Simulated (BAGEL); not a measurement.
# [CHN2S2]+ (SMILES [cH+]1snns1): HF/3-21G (density fitting with qzvpp-jkfit)

Aim: the vertical ionisation energy of [CHN2S2]+ at HF/3-21G (density fitting with qzvpp-jkfit), from 2 runs. 

Program for the calculation: BAGEL 1.2.2.

3 further runs of the same task are left out: 2 that didn't finish, 1 set aside as unsound or not needed.

## 1. The system as given

[CHN2S2]+: 6 atoms, total charge +1, spin state singlet. SMILES: `[cH+]1snns1`. Geometry: relaxed at GFN2-xTB.

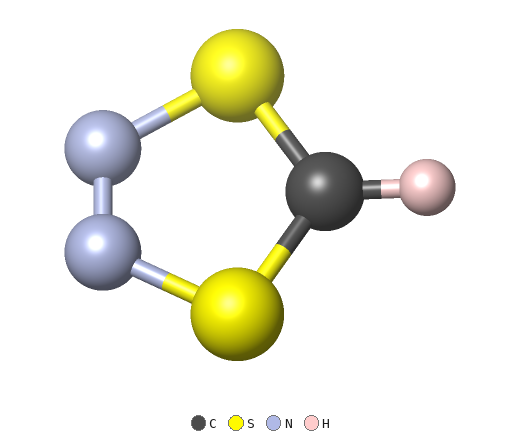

Viewed from a chosen angle; carbon dark grey, sulfur yellow, nitrogen light blue, hydrogen pink.

## 2. The energy at HF/3-21G (density fitting with qzvpp-jkfit)

File calc.json:

```json
{ "bagel" : [

{
  "title" : "molecule",
  "basis" : "3-21g",
  "df_basis" : "qzvpp-jkfit",
  "angstrom" : "true",
  "geometry" : [
    { "atom" : "C", "xyz" : [   -0.546350,    0.670170,    0.290900 ] },
    { "atom" : "S", "xyz" : [   -0.291530,   -0.759050,    1.155990 ] },
    { "atom" : "N", "xyz" : [    0.729350,   -1.380590,    0.046610 ] },
    { "atom" : "N", "xyz" : [    0.990110,   -0.729470,   -0.962790 ] },
    { "atom" : "S", "xyz" : [    0.309340,    0.737850,   -1.165280 ] },
    { "atom" : "H", "xyz" : [   -1.190920,    1.461090,    0.634570 ] }
  ]
},
{
  "title" : "hf",
  "charge" : 1
},
{
  "title" : "print",
  "file" : "orbitals.molden",
  "orbitals" : "true"
}

]}
```

Launch:

```
BAGEL_NUM_THREADS=1 BAGEL calc.json > calc.out
```

What it wrote:

```text
* using 1 threads per process

  ===============================================================
  ===============================================================

  *** Geometry ***

  { "atom" : "C", "xyz" : [     -1.032452,      1.266438,      0.549721 ] },
  { "atom" : "S", "xyz" : [     -0.550912,     -1.434397,      2.184505 ] },
  { "atom" : "N", "xyz" : [      1.378272,     -2.608937,      0.088080 ] },
  { "atom" : "N", "xyz" : [      1.871037,     -1.378499,     -1.819409 ] },
  { "atom" : "S", "xyz" : [      0.584568,      1.394334,     -2.202060 ] },
  { "atom" : "H", "xyz" : [     -2.250513,      2.761060,      1.199164 ] },

  Number of auxiliary basis functions:      503

  Since a DF basis is specified, we compute 2- and 3-index integrals:
    o Being stored without compression. Storage requirement is 0.012 GB

  Number of basis functions:       55
  Number of electrons      :       53

    * METHOD: MOLECULE                             0.31

  *** RHF ***

  === Nuclear Repulsion ===
   279.9987360192

      * DIIS with orbital gradients will be used.

  === RHF iteration (3-21g) ===
      0       -937.08251855          0.01273746           0.07
      1       -937.14886819          0.00874069           0.07
      2       -937.17273746          0.00202195           0.07
      3       -937.17539394          0.00061791           0.07
      4       -937.17589922          0.00028199           0.07
      5       -937.17599631          0.00011736           0.07
      6       -937.17601085          0.00004943           0.07
      7       -937.17601355          0.00001275           0.07
      8       -937.17601372          0.00000605           0.07
      9       -937.17601375          0.00000257           0.07
     10       -937.17601375          0.00000076           0.07
     11       -937.17601375          0.00000025           0.07
     12       -937.17601375          0.00000009           0.07
     13       -937.17601375          0.00000004           0.07
     14       -937.17601375          0.00000002           0.07
     15       -937.17601375          0.00000001           0.07
    * SCF iteration converged.

    * Permanent dipole moment:
           (    1.196946,    -1.469322,    -0.637895) a.u.

    * METHOD: HF                                   1.30

    * METHOD: PRINT                                0.01

  ===============================================================
```

Wall time 1.8 s (1 thread of Arm Neoverse N1, shared host); peak memory 0.091 GiB.

## 3. Doublet [CHN2S2]2+

File job.json:

```json
{ "bagel" : [

{
  "title" : "molecule",
  "basis" : "3-21g",
  "df_basis" : "qzvpp-jkfit",
  "angstrom" : true,
  "geometry" : [
    { "atom" : "C", "xyz" : [      -0.546350,       0.670170,       0.290900 ] },
    { "atom" : "S", "xyz" : [      -0.291530,      -0.759050,       1.155990 ] },
    { "atom" : "N", "xyz" : [       0.729350,      -1.380590,       0.046610 ] },
    { "atom" : "N", "xyz" : [       0.990110,      -0.729470,      -0.962790 ] },
    { "atom" : "S", "xyz" : [       0.309340,       0.737850,      -1.165280 ] },
    { "atom" : "H", "xyz" : [      -1.190920,       1.461090,       0.634570 ] }
  ]
},

{
  "title" : "uhf",
  "charge" : 2,
  "nopen" : 1
},

{
  "title" : "print",
  "file" : "orbitals.molden",
  "orbitals" : true
}

]}
```

Launch:

```
BAGEL_NUM_THREADS=1 BAGEL job.json > job.out
```

What it wrote:

```text
* using 1 threads per process

  ===============================================================
  ===============================================================

  *** Geometry ***

  { "atom" : "C", "xyz" : [     -1.032452,      1.266438,      0.549721 ] },
  { "atom" : "S", "xyz" : [     -0.550912,     -1.434397,      2.184505 ] },
  { "atom" : "N", "xyz" : [      1.378272,     -2.608937,      0.088080 ] },
  { "atom" : "N", "xyz" : [      1.871037,     -1.378499,     -1.819409 ] },
  { "atom" : "S", "xyz" : [      0.584568,      1.394334,     -2.202060 ] },
  { "atom" : "H", "xyz" : [     -2.250513,      2.761060,      1.199164 ] },

  Number of auxiliary basis functions:      503

  Since a DF basis is specified, we compute 2- and 3-index integrals:
    o Being stored without compression. Storage requirement is 0.012 GB

  Number of basis functions:       55
  Number of electrons      :       53

    * METHOD: MOLECULE                             0.32

  *** Open-shell HF ***

  === Nuclear Repulsion ===
   279.9987360192

      * DIIS with orbital gradients will be used.

  === UHF iteration (3-21g) ===
      0       -936.44148315          0.02832840           0.15
      1       -936.56979679          0.00860057           0.14
      2       -936.58002820          0.00485571           0.14
      3       -936.58257669          0.00184100           0.14
      4       -936.58379709          0.00074775           0.14
      5       -936.58400765          0.00026720           0.14
      6       -936.58405988          0.00008543           0.14
      7       -936.58407988          0.00002813           0.14
      8       -936.58408757          0.00002190           0.14
      9       -936.58409138          0.00001598           0.14
     10       -936.58409798          0.00001121           0.14
     11       -936.58410581          0.00000637           0.14
     12       -936.58410901          0.00000451           0.14
     13       -936.58411220          0.00000281           0.14
     14       -936.58411360          0.00000297           0.14
     15       -936.58411511          0.00000267           0.14
     16       -936.58411721          0.00000263           0.14
     17       -936.58412010          0.00000244           0.14
     18       -936.58412049          0.00000233           0.14
     19       -936.58412078          0.00000236           0.14
     20       -936.58412051          0.00000223           0.14
     21       -936.58412024          0.00000227           0.14
     22       -936.58411999          0.00000213           0.14
     23       -936.58412088          0.00000124           0.14
     24       -936.58412120          0.00000068           0.14
     25       -936.58412125          0.00000062           0.14
     26       -936.58412133          0.00000048           0.14
[... 40 lines of this table left out ...]
     67       -936.58412136          0.00000001           0.14
     68       -936.58412136          0.00000001           0.14
     69       -936.58412136          0.00000001           0.14
     70       -936.58412136          0.00000001           0.14
     71       -936.58412136          0.00000001           0.14
     72       -936.58412136          0.00000001           0.14
     73       -936.58412136          0.00000001           0.14
     74       -936.58412136          0.00000001           0.14
     75       -936.58412136          0.00000001           0.14
     76       -936.58412136          0.00000001           0.14
     77       -936.58412136          0.00000001           0.14
     78       -936.58412136          0.00000001           0.14
     79       -936.58412136          0.00000001           0.14
    * SCF iteration converged.

    * S^2 (UHF) is 0.7667

    * Permanent dipole moment:
           (    0.824655,    -1.012127,    -0.439715) a.u.

    * METHOD: UHF                                 11.53

    * METHOD: PRINT                                0.01

  ===============================================================
```

Wall time 12 s (1 thread of Arm Neoverse N1, shared host); peak memory 0.091 GiB.

## 4. Outcome

At HF/3-21G (density fitting with qzvpp-jkfit):

| quantity | value |
| --- | --- |
| singlet [CHN2S2]+: total energy | -937.17601 Eh |
| singlet [CHN2S2]+: HOMO energy | -17.63 eV |
| singlet [CHN2S2]+: LUMO energy | -5.98 eV |
| singlet [CHN2S2]+: HOMO–LUMO gap | 11.64 eV |
| doublet [CHN2S2]2+: total energy | -936.58412 Eh |
| doublet [CHN2S2]2+: ⟨S²⟩ | 0.767 |
| vertical ionisation energy (to the doublet dication) | 16.106 eV |

**Reading.** The vertical ionisation energy comes to 16.11 eV (371 kcal/mol). −ε(HOMO) before ionisation, 17.63 eV, is 1.52 eV above this ionisation energy.
